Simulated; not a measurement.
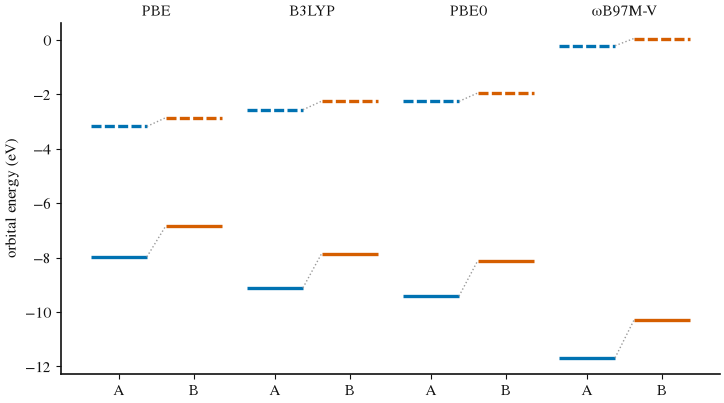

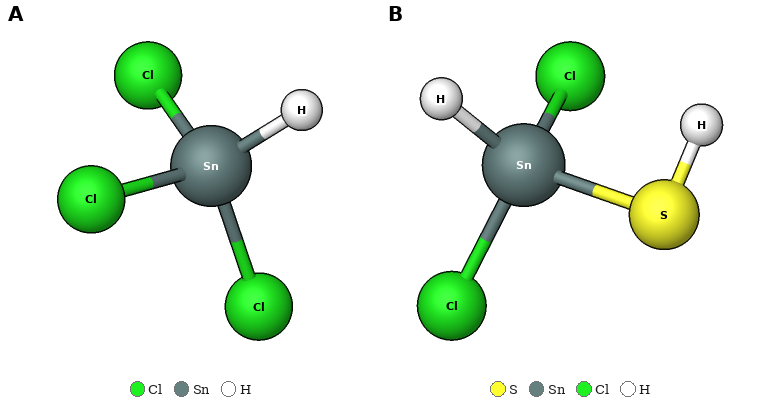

One change: A, SnHCl₃ (SMILES [Cl][SnH]([Cl])[Cl]), becomes B, SnH₂SCl₂ (SMILES [SH][SnH]([Cl])[Cl]). Cl on Sn is replaced by SH. HOMO (solid) and LUMO (dashed) computed in def2-TZVPP at PBE0-D4/def2-TZVP geometries, both minima by their frequencies, gas phase. Empty levels above zero depend strongly on the basis.

> What does the change do to HOMO and LUMO?

PBE: the HOMO rises by 1.13 eV, the LUMO rises by 0.32 eV, and the separation goes from 4.79 to 3.99 eV. B3LYP: the HOMO rises by 1.26 eV, the LUMO rises by 0.32 eV, and the separation goes from 6.54 to 5.60 eV. PBE0: the HOMO rises by 1.30 eV, the LUMO rises by 0.31 eV, and the separation goes from 7.16 to 6.16 eV. ωB97M-V: the HOMO rises by 1.37 eV, the LUMO rises by 0.26 eV, and the separation goes from 11.47 to 10.36 eV.

> Do the functionals agree on the effect?

They agree on the direction for both levels; the HOMO shift lies between 1.13 and 1.37 eV and the LUMO shift between 0.26 and 0.32 eV, while the separations themselves differ by up to 6.7 eV between functionals.

Caveats: core potentials past krypton; spin-orbit coupling is left out, and with Sn it can shift these values.
